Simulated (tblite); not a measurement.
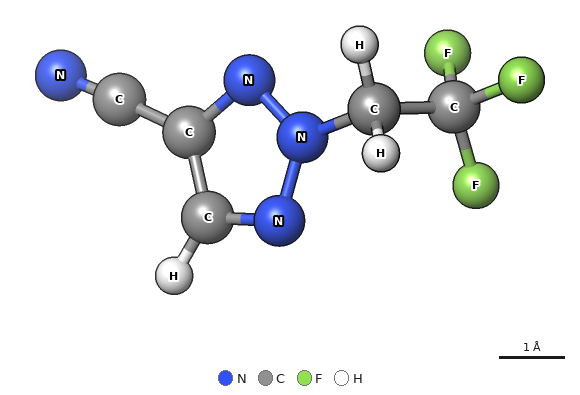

Starting structure of C5H3F3N4. Style: ball-and-stick. Shown at a tilt.

Method: GFN2-xTB geometry optimisation, gas phase in tblite 0.8.0.

```xyz
15

N     4.2757    0.5968    1.3217
C     3.2216    0.3464    0.8654
C     1.9764   -0.0178    0.3082
C     1.6346   -1.1515   -0.4395
N     0.3489   -1.1042   -0.7916
N    -0.0510    0.0555   -0.2326
C    -1.3727    0.5775   -0.4472
C    -2.2849    0.1154    0.6482
F    -1.8936    0.5229    1.8681
F    -2.4227   -1.2337    0.6852
F    -3.5372    0.6146    0.4371
N     0.8899    0.7803    0.4133
H     2.2420   -2.0024   -0.7077
H    -1.7154    0.2320   -1.4271
H    -1.3162    1.6761   -0.4660
```

**What does the optimiser find from here?**

The energy falls by 25.4 kJ/mol in 40 geometry steps. The atom that moves furthest after the best rigid fit is N6 (0.11 Å). By element the largest moves are N 0.11 Å, F 0.08 Å, H 0.08 Å, C 0.05 Å. Near-neighbour distances that change, for instance: N6–N12 1.352 → 1.307 Å, C7–C8 1.499 → 1.534 Å, N5–N6 1.348 → 1.315 Å, N1–C2 1.176 → 1.145 Å. Bond angles that change, for instance: C8–C7–H14 111.5° → 108.0°, C4–N5–N6 101.9° → 104.9°, H14–C7–H15 108.4° → 111.2°.

Final geometry:

```xyz
15

N     4.2232    0.5538    1.3446
C     3.1971    0.3285    0.8897
C     1.9588    0.0026    0.3092
C     1.6144   -1.1680   -0.4051
N     0.3593   -1.0525   -0.7816
N    -0.0254    0.1179   -0.3206
C    -1.3600    0.6028   -0.4846
C    -2.2634    0.1007    0.6491
F    -1.8320    0.4957    1.8485
F    -2.3415   -1.2313    0.6768
F    -3.5083    0.5674    0.5004
N     0.8847    0.7869    0.3362
H     2.2078   -2.0255   -0.6401
H    -1.7662    0.2334   -1.4302
H    -1.3528    1.6956   -0.4567
```

After the run, drawn alike:

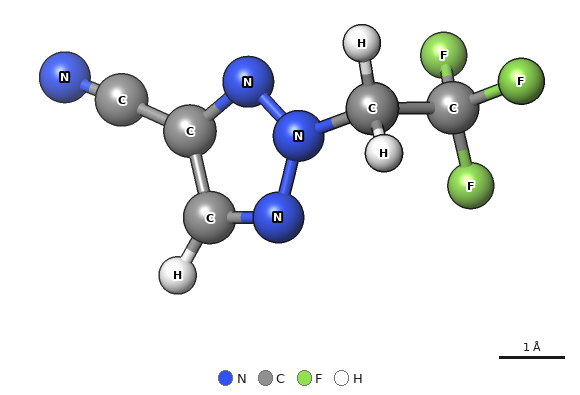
